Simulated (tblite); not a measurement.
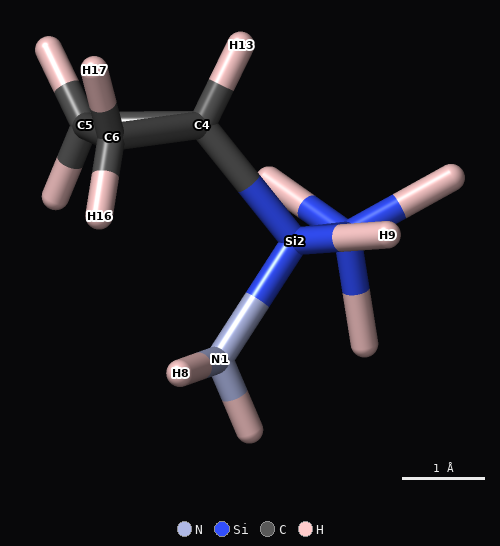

The structure as given in the input (stick view, seen at a tilt; atoms are numbered from 1 in the order of the input). Bond lengths as drawn: C–C 1.49 to 1.50 Å, C–H 1.08 to 1.09 Å, C–Si 1.89 Å, H–N 1.01 Å, H–Si 1.47 to 1.48 Å, N–Si 1.73 Å and Si–Si 2.31 Å.

# C3H11NSi2: frequency calculation

The run: frequency calculation of C3H11NSi2, SMILES N[Si@@H]([SiH3])C1CC1. Method and program: GFN2-xTB harmonic vibrations, gas phase (tblite 0.8.0).

### What the program printed
```
mode    cm-1     km/mol
  1     -14.1      0.02
  2      14.7      0.36
  3      99.2      1.43
  4     147.2      0.59
  5     175.8      1.58
  6     205.0     11.86
  7     263.6      5.25
  8     317.0     18.68
  9     439.6     36.11
 10     444.9     26.16
 11     469.3      6.34
 12     513.9    152.99
 13     629.3     26.27
 14     641.2    312.72
 15     689.9    100.53
 16     788.6    606.84
 17     806.3      1.44
 18     814.3    104.88
 19     821.3    140.34
 20     822.0     59.40
 21     846.4      3.95
 22     881.4    133.59
 23     962.5      0.98
 24    1005.8     30.98
 25    1022.2     14.07
 26    1068.2      1.61
 27    1071.3      0.55
 28    1117.7      0.18
 29    1162.5      0.09
 30    1251.1      1.79
 31    1352.1      8.25
 32    1448.0      0.85
 33    1490.3      2.72
 34    1529.7     50.13
 35    2055.5    362.59
 36    2208.9    375.07
 37    2226.9    393.18
 38    2234.2    228.72
 39    3017.8     42.50
 40    3069.5     16.82
 41    3076.3     34.30
 42    3082.8     34.94
 43    3095.8     78.06
 44    3467.5      0.69
 45    3506.4      3.83
```

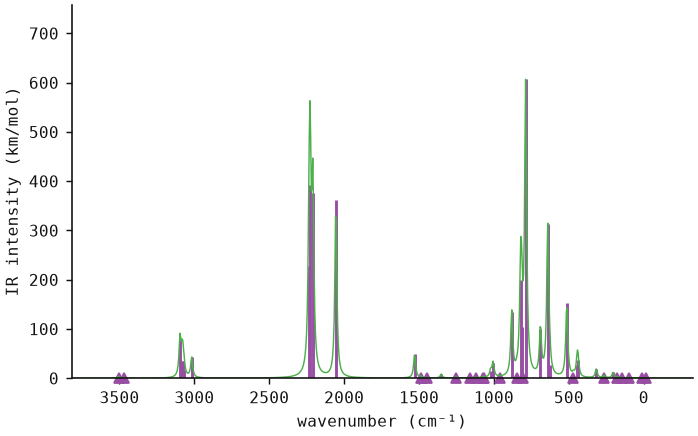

Harmonic infrared spectrum, unscaled: sticks (degenerate modes added up, dark ones marked on the axis) with a Lorentzian envelope of 16 cm⁻¹ full width, scaled to the tallest stick; imaginary modes are drawn at negative wavenumbers. 45 modes from 14i to 3506 cm⁻¹, 1 imaginary beyond 8i (14i cm⁻¹): not a clean minimum; so soft a mode can be a shallow saddle, an incomplete relaxation or noise of the force constants. The strongest line is at 789 cm⁻¹ (607 km/mol).

The run was set up as follows.

### Input file
```
{"job": {"kind": "ir", "xc": "GFN2-xTB", "basis": "xTB"}, "charge": 0, "multiplicity": 1}
N     -0.527683     1.368189    -1.186607
Si    -0.625179     0.731095     0.417718
Si    -2.495920    -0.614827     0.465691
C      0.964759    -0.249112     0.694298
C      1.519068    -1.114708    -0.400627
C      2.256387     0.112569     0.020168
H     -1.348385     1.783150    -1.595759
H      0.286701     1.892697    -1.464414
H     -0.612085     1.792671     1.455487
H     -3.568864    -0.144749    -0.419362
H     -2.242120    -2.006861     0.084074
H     -3.088307    -0.660708     1.806211
H      1.075033    -0.652038     1.695664
H      1.932809    -2.079230    -0.143258
H      1.020298    -1.098715    -1.358117
H      2.269193     0.954730    -0.655152
H      3.177298    -0.002122     0.574075
```

The first line tells a small driver script what to run in tblite; the rest is the geometry in Å.

Run as:
```bash
OMP_NUM_THREADS=1 python <driver script> task.json out
```

### Results in brief

```json
{"quantity": "outcome", "value": "converged"}
{"quantity": "total energy", "value": "−500.2044 eV"}
{"quantity": "zero-point energy", "value": "80.5620 kcal/mol"}
{"quantity": "hardware", "value": "1 CPU thread, shared host"}
{"quantity": "wall time", "value": "1.4 s"}
{"quantity": "peak memory", "value": "0.18 GiB"}
```

Hardware used: one thread of Intel Xeon Platinum 8375C. The machine was shared with other jobs.
